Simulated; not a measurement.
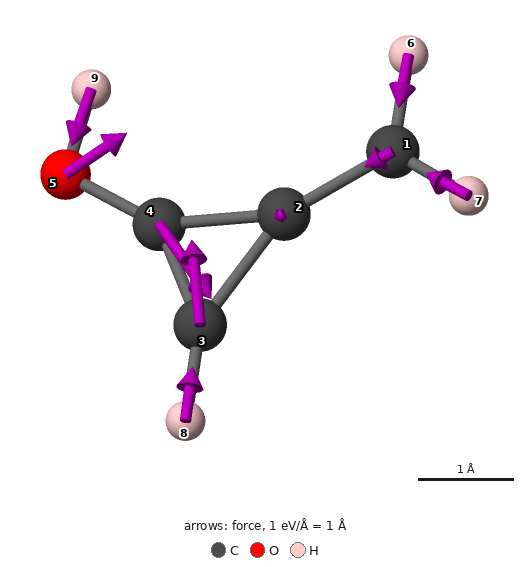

Starting geometry of C4H4O with the computed forces as purple arrows. A ball-and-stick model, seen at a tilt.

The start comes from PBE-D4/def2-SVP.

Theory: RKS PBE0-D4/def2-TZVP. Set-up: force threshold 0.005 eV/Å; at most 150 steps.

### What follows when this structure is relaxed?

It isn't relaxed: the largest force vector, on C4, is 1.14 eV/Å. The final displacements follow the starting forces only in part (cosine between the two patterns 0.70). H6 moves most after the best rigid fit: 0.035 Å. Largest moves by element: H 0.035 Å, O 0.031 Å, C 0.021 Å. Among the contacts that change: C3–C4 1.336 → 1.314 Å, C2–C3 1.468 → 1.447 Å, C2–C4 1.439 → 1.419 Å, C3–H8 1.094 → 1.076 Å. The energy falls by 1.39 kcal/mol in 5 geometry steps. Largest force component: 0.94 eV/Å at the start, 0.0046 eV/Å at the end. Cost: 21 s on 2 threads of Arm Neoverse V2 (shared host).
